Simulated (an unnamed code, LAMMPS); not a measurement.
# Relaxing glassy 43SiO2-23Al2O3-34BaO (mol %) (109 atoms), part 3 of 3

How does glassy 43SiO2-23Al2O3-34BaO (mol %) (109 atoms) relax, and what do bonds, charges and levels look like afterwards?

unnamed code; Kohn-Sham DFT, PBE, PAW (set soft_2), plane waves.

The cell: 15 Si, 16 Al, 12 Ba and 66 O. The quench rate of 50 K/ps is many orders above laboratory rates. The network of bonds at the start is that of the classical potential that made the cell. The Brillouin zone is sampled at Γ only, in a cell whose shortest periodic width is 12 Å. Spin–orbit coupling is left out.

So far, density (g/cm³): step 5 (structure statistics after relaxation) 3.76.

**6. Single point at the relaxed geometry**

One more single point at the end of the walk gives the fuller output and checks the residual forces.

input.yaml

```yaml
crystal:
  lattice:
    - [11.62145, 0.0, 0.0]
    - [0.0, 11.62145, 0.0]
    - [0.0, 0.0, 11.62145]
  atoms:
    - { symbol: Si, position: [0.78469, 0.199, 0.29433] }
    - { symbol: Si, position: [0.82103, 0.80247, 0.02144] }
    - { symbol: Si, position: [0.22401, 0.0805, 0.07498] }
    - { symbol: Si, position: [0.60117, 0.83704, 0.87881] }
    - { symbol: Si, position: [0.57022, 0.09706, 0.19255] }
    - { symbol: Si, position: [0.41027, 0.19828, 0.36581] }
    - { symbol: Si, position: [0.91073, 0.19954, 0.06305] }
    - { symbol: Si, position: [0.34673, 0.63917, 0.79225] }
    - { symbol: Si, position: [0.20379, 0.54767, 0.15224] }
    - { symbol: Si, position: [0.3437, 0.73852, 0.2957] }
    - { symbol: Si, position: [0.55135, 0.16351, 0.57672] }
    - { symbol: Si, position: [0.01827, 0.52276, 0.61126] }
    - { symbol: Si, position: [0.32901, 0.32526, 0.15105] }
    - { symbol: Si, position: [0.05584, 0.34045, 0.91331] }
    - { symbol: Si, position: [0.99859, 0.94858, 0.6556] }
    - { symbol: Al, position: [0.00792, 0.28001, 0.66084] }
    - { symbol: Al, position: [0.01274, 0.96515, 0.94183] }
    - { symbol: Al, position: [0.64747, 0.30846, 0.03161] }
    - { symbol: Al, position: [0.5656, 0.64142, 0.67428] }
    - { symbol: Al, position: [0.32035, 0.46131, 0.92924] }
    - { symbol: Al, position: [0.80844, 0.83365, 0.28739] }
    - { symbol: Al, position: [0.15608, 0.10539, 0.80351] }
    - { symbol: Al, position: [0.82477, 0.15516, 0.55211] }
    - { symbol: Al, position: [0.92895, 0.61647, 0.17324] }
    - { symbol: Al, position: [0.44226, 0.90187, 0.08218] }
    - { symbol: Al, position: [0.2566, 0.8895, 0.90053] }
    - { symbol: Al, position: [0.22959, 0.23066, 0.5576] }
    - { symbol: Al, position: [0.7239, 0.45872, 0.22578] }
    - { symbol: Al, position: [0.53803, 0.37741, 0.77041] }
    - { symbol: Al, position: [0.605, 0.67903, 0.38736] }
    - { symbol: Al, position: [0.24716, 0.37537, 0.73506] }
    - { symbol: Ba, position: [0.78296, 0.11899, 0.82614] }
    - { symbol: Ba, position: [0.05309, 0.6766, 0.83959] }
    - { symbol: Ba, position: [0.05362, 0.04996, 0.37048] }
    - { symbol: Ba, position: [0.32408, 0.8988, 0.59164] }
    - { symbol: Ba, position: [0.0327, 0.74796, 0.4424] }
    - { symbol: Ba, position: [0.75225, 0.45783, 0.52983] }
    - { symbol: Ba, position: [0.30166, 0.55255, 0.49306] }
    - { symbol: Ba, position: [0.50684, 0.61274, 0.09519] }
    - { symbol: Ba, position: [0.73466, 0.87401, 0.56477] }
    - { symbol: Ba, position: [0.02035, 0.3688, 0.30469] }
    - { symbol: Ba, position: [0.4462, 0.12709, 0.84603] }
    - { symbol: Ba, position: [0.78357, 0.5147, 0.88469] }
    - { symbol: O, position: [0.39744, 0.40254, 0.05716] }
    - { symbol: O, position: [0.45981, 0.09538, 0.28341] }
    - { symbol: O, position: [0.86013, 0.18408, 0.4107] }
    - { symbol: O, position: [0.5118, 0.23174, 0.45737] }
    - { symbol: O, position: [0.69335, 0.76531, 0.96452] }
    - { symbol: O, position: [0.8891, 0.70419, 0.28539] }
    - { symbol: O, position: [0.15447, 0.04287, 0.18405] }
    - { symbol: O, position: [0.47898, 0.82675, 0.95385] }
    - { symbol: O, position: [0.64787, 0.55548, 0.31168] }
    - { symbol: O, position: [0.98025, 0.48632, 0.47997] }
    - { symbol: O, position: [0.79306, 0.25703, 0.01299] }
    - { symbol: O, position: [0.60382, 0.76013, 0.75972] }
    - { symbol: O, position: [0.08443, 0.41106, 0.67782] }
    - { symbol: O, position: [0.38767, 0.30964, 0.27966] }
    - { symbol: O, position: [0.03397, 0.00595, 0.78522] }
    - { symbol: O, position: [0.86911, 0.48116, 0.19722] }
    - { symbol: O, position: [0.25174, 0.53463, 0.78189] }
    - { symbol: O, position: [0.62806, 0.65731, 0.53788] }
    - { symbol: O, position: [0.42941, 0.58341, 0.8919] }
    - { symbol: O, position: [0.89576, 0.04103, 0.61849] }
    - { symbol: O, position: [0.29717, 0.60995, 0.24173] }
    - { symbol: O, position: [0.3912, 0.36677, 0.81106] }
    - { symbol: O, position: [0.21375, 0.40594, 0.18587] }
    - { symbol: O, position: [0.68154, 0.10945, 0.56057] }
    - { symbol: O, position: [0.5661, 0.20585, 0.10478] }
    - { symbol: O, position: [0.29247, 0.36636, 0.58319] }
    - { symbol: O, position: [0.56416, 0.26338, 0.67379] }
    - { symbol: O, position: [0.07742, 0.5852, 0.19407] }
    - { symbol: O, position: [0.85705, 0.27472, 0.63909] }
    - { symbol: O, position: [0.14724, 0.09485, 0.95702] }
    - { symbol: O, position: [0.23618, 0.56563, 0.01962] }
    - { symbol: O, position: [0.02455, 0.2366, 0.81302] }
    - { symbol: O, position: [0.41211, 0.65511, 0.66604] }
    - { symbol: O, position: [0.94105, 0.82345, 0.66099] }
    - { symbol: O, position: [0.11072, 0.95361, 0.57188] }
    [... 25 atom lines left out ...]
    - { symbol: O, position: [0.07855, 0.22226, 0.53628] }
    - { symbol: O, position: [0.98542, 0.45766, 0.90417] }
    - { symbol: O, position: [0.29898, 0.20062, 0.09323] }
    - { symbol: O, position: [0.25112, 0.79115, 0.3835] }
    - { symbol: O, position: [0.46533, 0.06321, 0.6181] }
    - { symbol: O, position: [0.19608, 0.35647, 0.89651] }
kpoints:
  mp_grid: { grid: [1, 1, 1] }
hamiltonian:
  xc: pbe
scf:
  occupations: { method: fixed }
output:
  forces: true
  stress: true
  populations: true
  dos:
    method: { smearing: { sigma: 0.15 } }
    de: 0.1
    projected: { site_lists: { Al: [Al], Ba: [Ba], O: [O], Si: [Si] } }
  eigenvalues: true
  write_density: true
  write_potential: true
  volumetric_format: npy
  elf: true
```

Command:

```sh
$ dft run input.yaml --threads 4 --pin off --max-ram 8192MiB --backend cpu --events-out ev --progress --plain --runs-dir out
```

Numbers of over 12 decimals in the logs are rounded to 6 here.

What it wrote:

```text
[...]
Crystal: 109 atoms, lattice volume = 1569.571 Å³
Basis set: ecut = 420 eV, 30839 PW (Γ), exchange–correlation on 160×160×160 points (8 copies of the dense FFT grid, shifted against one another)
Bands: 421, of which v1, the nominal top of the filled ones, is band 312 counted from 1 (311 counted from 0)
Symmetry: 1 space group operations
[...]
k-points: 1
[...]
SCF iter   1: F=—  HF=-127132.838082 eV  |F-HF|=—  |Δ(HF+E_count)|=         —  Δρ=1.94e-3  dr2=7.80e-2  ethr=1.77e-3  ⟨swp⟩=5.0  Hψ=1575  notcnv=0  defer=104
[...]
SCF iter   9: F=-127132.838938 eV  HF=-127132.838938 eV  |F-HF|=2.63e-8  |Δ(HF+E_count)|=   1.52e-7  Δρ=1.69e-6  dr2=4.65e-8  ethr=1.60e-11  ⟨swp⟩=25.0  Hψ=4496  notcnv=0
SCF 1 converged in 9 iterations: F = -127132.838938 eV  dr2 = 4.65e-8
[...]
SCF converged after 9 iterations
Free energy (F): -127132.838938 eV
[...]
Internal energy: -127132.838938 eV  (E = F + TS)
E sigma→0 (E₀):  -127132.838938 eV
Fermi energy:    5.467475 eV
[...]
--- Forces (eV/Å), atoms counted from 1 ---
  atom   1  Si    -0.00917863     0.00607022    -0.01295348
  atom   2  Si     0.01088554    -0.00858385    -0.00342141
  atom   3  Si     0.00935936     0.00590353    -0.00320079
  atom   4  Si    -0.01166213     0.00339594     0.00313084
  atom   5  Si    -0.00941974     0.00578649    -0.00508001
  atom   6  Si     0.00792492     0.00018174    -0.00819716
  atom   7  Si     0.00031545     0.00342803     0.00609978
  atom   8  Si    -0.00063193    -0.00852522     0.00111249
  atom   9  Si    -0.00482041    -0.01181179     0.00442978
  atom  10  Si    -0.00735553     0.00271263    -0.00537593
  atom  11  Si    -0.00977429     0.00687428    -0.00320004
  atom  12  Si     0.00348827    -0.01199145     0.01394190
  atom  13  Si    -0.00011825     0.00219570    -0.01000618
  atom  14  Si     0.00882911     0.00911185     0.00157145
[...]
atom 108  O      0.00409408     0.00216782    -0.00171380
  atom 109  O     -0.01432023     0.00045546    -0.00272962
  max |Σ_I F_I| component: 7.45e-5 eV/Å
--- Stress (GPa, compression-positive) ---
        2.289270       0.744325       0.943717
        0.744325       2.375459      -0.423927
        0.943716      -0.423928       0.891945
  P = ⅓ Tr σ = 1.8522 GPa (18.522 kbar)
--- Band table (eV) ---
[...]
--- Löwdin populations: 109 sites ---
  site symbol       q [e]
     0     Si      2.3117
     1     Si      2.3370
     2     Si      2.3324
[...]
108      O      6.7940
  spilling = 0.012803 (of n_electrons = 624.000000)
```

It took 9.5 s on 4 threads of AMD EPYC 9R45, shared host; peak memory 2.2 GiB.

Numbers from this run:

```yaml
free_energy: -127132.8389 eV
free_energy_per_atom: -1166.3563 eV/atom
scf_cycles: 9
pressure: 1.852 GPa
r_m_s_force_component: 0.00548 eV/Å
longest_force: 0.03717 eV/Å
fermi_energy: 5.467 eV
spacing_of_highest_filled_and_lowest_empty_level: 3.696 eV
spilling_of_the_projection: 0.0128
```

Löwdin charges by element and coordination (they lack the spilled electrons, 0.073 e an atom on average):

```
element  coordination  atoms  mean charge (e)  spread   least    most
     Al           all     16             1.23  0.0329    1.18    1.31
     Al             4     12             1.23  0.0358    1.18    1.31
     Al             5      2             1.26  0.0092    1.25    1.27
     Al             6      2             1.22  0.0017    1.22    1.22
     Ba           all     12             1.90  0.0249    1.86    1.94
     Ba             7      3             1.90  0.0223    1.86    1.92
     Ba             8      4             1.89  0.0206    1.87    1.92
     Ba             9      1             1.89       0    1.89    1.89
     Ba            10      3             1.91  0.0287    1.87    1.94
     Ba            11      1             1.93       0    1.93    1.93
      O           all     66           -0.898  0.0798   -1.13  -0.761
      O             2      7           -0.822  0.0633  -0.968  -0.761
      O             3     21           -0.893  0.0782   -1.02  -0.789
      O             4     34           -0.918  0.0767   -1.13  -0.818
      O             5      4           -0.896  0.0497  -0.964  -0.826
     Si           all     15             1.65  0.0617    1.49    1.74
```

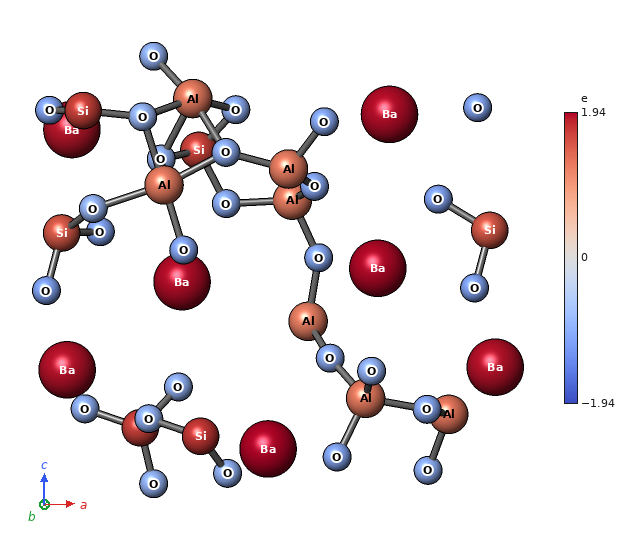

Atoms coloured by Löwdin charge. Drawn is a slice 4 Å thick, seen along the normal of the ac plane.

States in the cell by windows of 1 eV, zero at the Fermi level; the larger projections on atomic orbitals stand beside the total:

```
from (eV)  to (eV)  total   O p  Ba p
      -14      -12    0.0   0.0   0.0
      -12      -11   19.2   0.9  17.8
      -11      -10   48.3   2.0  45.0
      -10       -9    6.9   1.8   4.2
       -9       -8    7.3   4.9   0.1
       -8       -7   14.0   9.7   0.1
       -7       -6   21.7  16.0   0.1
       -6       -5   33.0  25.2   0.2
       -5       -4   45.3  35.8   0.4
       -4       -3   64.7  55.0   0.6
       -3       -2   81.3  73.8   0.8
       -2       -1   87.1  81.8   0.7
       -1        0   38.2  36.0   0.4
        0        1    1.0   1.0   0.0
        1        3    0.0   0.0   0.0
        3        4    2.0   0.0   0.0
        4        5    7.5   0.4   0.0
```

With fixed occupations the program's Fermi level is the highest filled level; weight inside the gap is the broadening of levels at its edges.

Between -26 and -14 eV lie 156 more states.

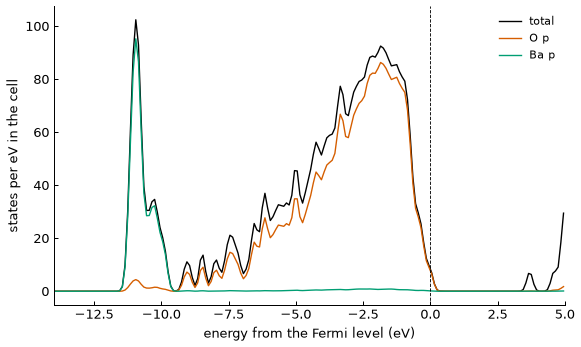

Total and projected density of states, with the broadening of the input.

The levels nearest the highest filled one (over half full), pooled over k-points and spins:

```
level less the highest filled one (eV)  occupation
                                -0.509           2
                                -0.425           2
                                -0.402           2
                                -0.314           2
                                -0.205           2
                                     0           2
                                  3.70           0
                                  4.60           0
                                  4.88           0
                                  4.95           0
                                  4.98           0
                                  5.05           0
```

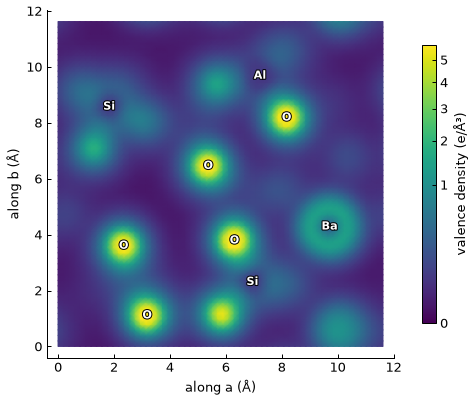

Valence density in the ab plane at fractional z = 0.296, with atoms of Si and Al and Ba and O within 0.2 Å of it. It is the smooth field of the valence electrons, not physical close to the nuclei. The map starts off the cell's origin, so that atoms lie inside it. The colour scale is stretched toward low values.

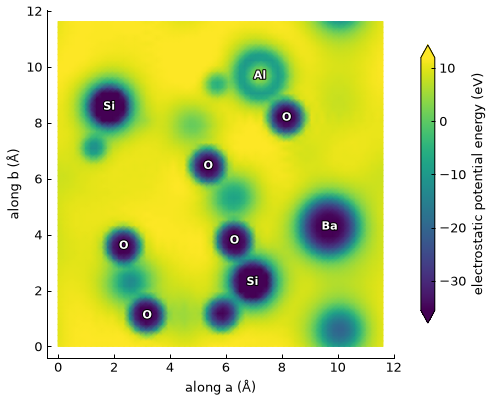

Electrostatic potential energy in the ab plane at fractional z = 0.296, with atoms of Si and Al and Ba and O within 0.2 Å of it. With pseudopotentials it is smooth inside the atoms' cores, unlike the true potential. The map starts off the cell's origin, so that atoms lie inside it.

Mean Löwdin charges: Al +1.23, Ba +1.90, O -0.90, Si +1.65 e (they miss 1.3 % of the electrons, so they add up to more than the cell's charge).

Local excerpt of 13 atoms (numbers count through the whole input) about Al22, which has 5 bonded neighbours where the commonest count for Al is 4; x, y, z are measured from there.

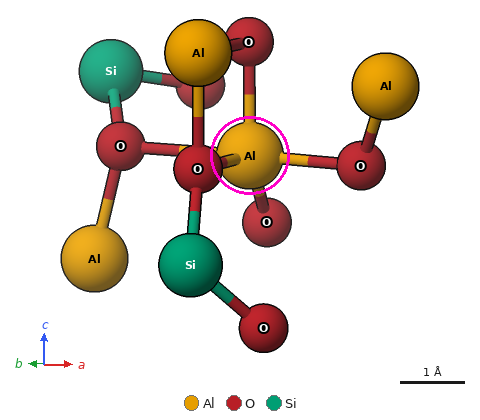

The atoms of the table, within 3.3 Å (arrows a, b, c point along x, y, z); some may hide others; the central atom is ringed.

```
atom      x      y      z  distance (Å)  bonds  Löwdin charge (e)
Al22   0.00   0.00   0.00          0.00      5               1.25
 O92   0.85   1.17  -1.05          1.79      4              -0.85
 O73  -0.10  -0.12   1.78          1.79      3              -0.81
 O58  -1.42  -1.16  -0.21          1.84      4              -0.82
O103   1.33  -1.28  -0.13          1.85      4              -1.00
 O75  -1.53   1.52   0.11          2.16      4              -0.82
Al17  -1.67  -1.63   1.61          2.83      5               1.27
Al26   1.17  -2.51   1.13          2.99      4               1.26
Si15  -1.83  -1.82  -1.72          3.10      4               1.56
Al16  -1.72   2.03  -1.66          3.14      4               1.26
O109   0.46   2.92   1.08          3.15      3              -0.79
Si14  -1.16   2.73   1.28          3.23      4               1.66
 O78  -0.53  -1.76  -2.69          3.26      4              -1.02
```

The column of bonds counts only the pairs O-Al within 2.49 Å, O-Si within 2.08 Å, O-Ba within 3.58 Å; other neighbours, such as metal atoms beside each other in a compound, aren't counted, and periodic images can show an atom twice.

**7. Other settings**

Changed here: basis.ecutrho_ratio = 9, hamiltonian.pseudopotentials.accuracy = "standard" and hamiltonian.pseudopotentials.kind = "nc".

This step: Kohn-Sham DFT, PBE, norm-conserving pseudopotentials, plane waves (unnamed code).

input.yaml

```yaml
crystal:
  lattice:
    - [11.62145, 0.0, 0.0]
    - [0.0, 11.62145, 0.0]
    - [0.0, 0.0, 11.62145]
  atoms:
    [... the 109 atom lines of step 3 ...]
kpoints:
  mp_grid: { grid: [1, 1, 1] }
hamiltonian:
  xc: pbe
  pseudopotentials: { kind: nc, accuracy: standard }
scf:
  occupations: { method: fixed }
output:
  forces: true
  stress: true
  populations: true
  dos:
    method: { smearing: { sigma: 0.1 } }
    de: 0.1
    projected: { site_lists: { Al: [Al], Ba: [Ba], O: [O], Si: [Si] } }
  eigenvalues: true
basis:
  ecutrho_ratio: 9
```

What it wrote:

```text
[...]
Crystal: 109 atoms, lattice volume = 1569.571 Å³
Basis set: ecut = 1142.878222 eV, 137929 PW (Γ), exchange–correlation on 400×400×400 points (8 copies of the dense FFT grid, shifted against one another)
Bands: 421, of which v1, the nominal top of the filled ones, is band 312 counted from 1 (311 counted from 0)
Symmetry: 1 space group operations
[...]
k-points: 1
[...]
SCF iter   1: F=—  HF=-41793.797148 eV  |F-HF|=—  |Δ(HF+E_count)|=         —  Δρ=8.31e-2  dr2=1.57e2  ethr=3.10e-3  ⟨swp⟩=13.0  Hψ=4097  notcnv=0  defer=107
[...]
SCF iter  13: F=-41739.678312 eV  HF=-41739.678312 eV  |F-HF|=2.75e-8  |Δ(HF+E_count)|=   1.10e-8  Δρ=1.31e-6  dr2=2.87e-8  ethr=1.60e-11  ⟨swp⟩=184.0  Hψ=7609  notcnv=0
SCF 1 converged in 13 iterations: F = -41739.678312 eV  dr2 = 2.87e-8
SCF converged after 13 iterations
Free energy (F): -41739.678312 eV
[...]
Internal energy: -41739.678312 eV  (E = F + TS)
E sigma→0 (E₀):  -41739.678312 eV
Fermi energy:    5.818927 eV
[...]
--- Forces (eV/Å), atoms counted from 1 ---
  atom   1  Si    -0.22472373     1.54060180    -2.48633709
  atom   2  Si     0.13167993     3.09667327     1.25044447
  atom   3  Si     2.46736098    -1.06809664    -3.00666720
  atom   4  Si    -1.27219039     0.57514221     0.00917118
  atom   5  Si    -1.56834229     2.45372717    -2.56147372
  atom   6  Si     0.85358395     0.39214260    -1.75908985
  atom   7  Si    -1.85301605     2.04882109    -1.12890094
  atom   8  Si    -0.75963321    -2.29849760     3.29439418
  atom   9  Si     0.39703926    -0.72987418    -0.57764250
  atom  10  Si    -3.15951480    -0.18481054     2.66211589
  atom  11  Si     0.47338732    -0.54342129     2.46247700
  atom  12  Si     1.25161012    -0.63504228    -0.35135498
  atom  13  Si    -0.98657771     0.34777576     0.11318588
  atom  14  Si     0.84840382    -3.16954237    -0.46610379
[...]
atom 108  O     -0.91543023    -1.64395679     0.55593843
  atom 109  O      2.88856671     0.25571457    -0.82795837
  max |Σ_I F_I| component: 1.10e-4 eV/Å
--- Stress (GPa, compression-positive) ---
        4.597394       1.494421       0.255743
        1.494421       7.223661      -0.723219
        0.255743      -0.723219       4.792939
  P = ⅓ Tr σ = 5.5380 GPa (55.380 kbar)
--- Band table (eV) ---
[...]
--- Löwdin populations: 109 sites ---
  site symbol       q [e]
     0     Si      2.2311
     1     Si      2.2575
     2     Si      2.2549
[...]
108      O      6.8215
  spilling = 0.012392 (of n_electrons = 624.000000)
```

The job ended after 72 s (4 threads; peak memory 7.6 GiB; 4.6 min of CPU time).

The program notes that it cut back its work space to fit the memory limit.

Geometry and reference: those of the single point at the start.

Forces differ from those of the single point at the start by 23 meV/Å r.m.s., 1.7 % of their size; the pressure by -0.43 GPa and the gap by +0.0052 eV. It took 7.1 times the reference's time (shared host, so rough).

**8. What came out**

- energy change in the relaxation: -98.92 meV/atom
- r.m.s. displacement: 0.351 Å
- largest displacement: 1.008 Å
- free energy per atom: -1166.3563 eV/atom
- pressure: 1.852 GPa
- r.m.s. force component: 0.00548 eV/Å
- gap (highest filled to lowest empty level): 3.696 eV
- wall time of the 4 DFT runs: 3 min

What this shows: Relaxation lowers the energy by 98.9 meV/atom and moves atoms by 0.35 Å r.m.s.; the r.m.s. force component goes from 1.3 to 0.0055 eV/Å, the pressure goes from 6.0 to 1.9 GPa, and the gap from 3.08 to 3.70 eV. By the final cutoffs 15 of 232 bonded pairs parted and 16 joined. First to last step the energy falls by 10.783 eV; the largest move, 1.01 Å, is that of Ba38, with 1 other atom within 2 % of it. The O-Ba bonds change most in mean length: from 2.997 Å (spread 0.268) to 2.926 Å (spread 0.284). Counting bonds as in the table, 75 % of Al atoms have 4, 33 % of Ba atoms have 8, 52 % of O atoms have 4 and all Si atoms have 4 bonded neighbours. 70 % of the oxygens bridge two formers (Si and Al) and 17 % are non-bridging; 14 % join three. The highest filled and lowest empty levels differ by 3.70 eV (at Γ alone); a semilocal functional tends to put such gaps too low. In a disordered cell it changes from sample to sample, and tail or defect levels can set it.

**Limits.** The network of bonds at the start is that of the classical potential that made the cell; in DFT 15 of its 232 bonded pairs passed out of the cutoffs and 16 came within them. The pressure of 1.9 GPa means that a free cell would grow at this level.

[Logs are printed without paths, hosts, clocks, repeated set-up lines and the standing remarks that a program may print on its own settings, such as how far it seeks lower states.]

[Hosts, paths, dates, database ids (printed as entryN), source tags and the programs' standing remarks are cut or masked in the printed files.]
